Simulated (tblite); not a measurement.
## Run report: CH8NSi3 (charge −1), dissociation calculation

CH8NSi3, charge −1, computed with GFN1-xTB, U-SCC, ddPCM solvent (tblite 0.8.0).

The run did not end well. The geometry comes from this level: GFN2-xTB.

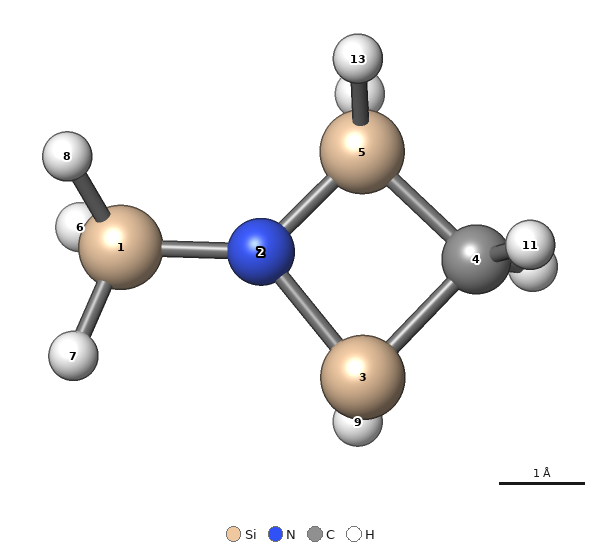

The structure (ball-and-stick view, seen at a tilt; atoms are numbered from 1 in the order of the input). Bond lengths as drawn: C–H 1.09 Å, C–Si 1.88 to 1.96 Å, H–Si 1.47 to 1.52 Å and N–Si 1.68 to 1.94 Å.

**Input (calc.py)**
```python
import json
import numpy as np
from tblite.interface import Calculator
from tblite.interface import symbols_to_numbers

symbols = list(map(str, np.loadtxt("geom.xyz", skiprows=2, usecols=0, dtype=str, ndmin=1)))
numbers = np.array(symbols_to_numbers(symbols))
positions = np.loadtxt("geom.xyz", skiprows=2, usecols=(1, 2, 3), ndmin=2) / 0.529177210903

def run(atoms, charge, uhf):
    tb = Calculator("GFN1-xTB", numbers[atoms], positions[atoms], charge=charge, uhf=uhf)
    tb.set("verbosity", 0)
    tb.add("spin-polarization", 1.0)
    tb.add("ddX-solvation", 20.7, "pcm")
    return tb.singlepoint()

result = run(list(range(len(numbers))), -1, 0)
a, b = [1, 2, 3, 4, 8, 9, 10, 11, 12], [0, 5, 6, 7]  # atoms on either side of the bond
channels = [[-1, 1, 0, 1], [0, 0, -1, 0], [1, 1, -2, 1]]  # charge and unpaired electrons of a, then of b
print(f"whole molecule: E = {result.get('energy'):.8f} Eh")
print("fragment a:", " ".join(symbols[i] for i in a), "  fragment b:", " ".join(symbols[i] for i in b))
de = []
for qa, na, qb, nb in channels:
    ea, eb = run(a, qa, na).get("energy"), run(b, qb, nb).get("energy")
    de.append(float(ea + eb - result.get("energy")))
    print(f"a({qa:+d}, {na}) + b({qb:+d}, {nb}): E(a) = {ea:.6f}, E(b) = {eb:.6f} Eh, snapping energy {de[-1] * 27.211386:.3f} eV")
out = {k: np.asarray(result.get(k)).tolist() for k in ("energy", "gradient", "charges", "dipole", "orbital-energies", "orbital-occupations")}
out.update(symbols=symbols, positions=(positions * 0.529177210903).tolist(), snap=de)
json.dump(out, open("results.json", "w"))
```

**File geom.xyz**
```
13

Si    -1.266310     0.968000     1.476540
N     -0.461140     0.040280     0.331640
Si    -1.033250    -0.642320    -1.390410
C      0.868070    -1.116810    -1.529070
Si     1.189740    -0.372640     0.168340
H     -0.881260     2.406890     1.520020
H     -2.710700     0.918410     1.191770
H     -1.043190     0.492440     2.866030
H     -0.998700     0.676550    -2.137030
H      1.451150    -0.655530    -2.332650
H      1.060690    -2.192180    -1.588710
H      2.141760     0.772390     0.198070
H      1.683140    -1.295490     1.225450
```

Command:
```bash
python calc.py
```

**Output**
```
tblite.exceptions.TBLiteRuntimeError: SCF not converged in 250 cycles
```

**What the run reported**

```csv
quantity,value
outcome,not converged
hardware,"1 thread of Intel Xeon @ 2.50GHz (Skylake/Cascade Lake), 189 GiB of memory available, shared host"
wall time,59 s
peak memory,0.07 GiB
```

**What went wrong**

The run did not converge. Its last values are not results.
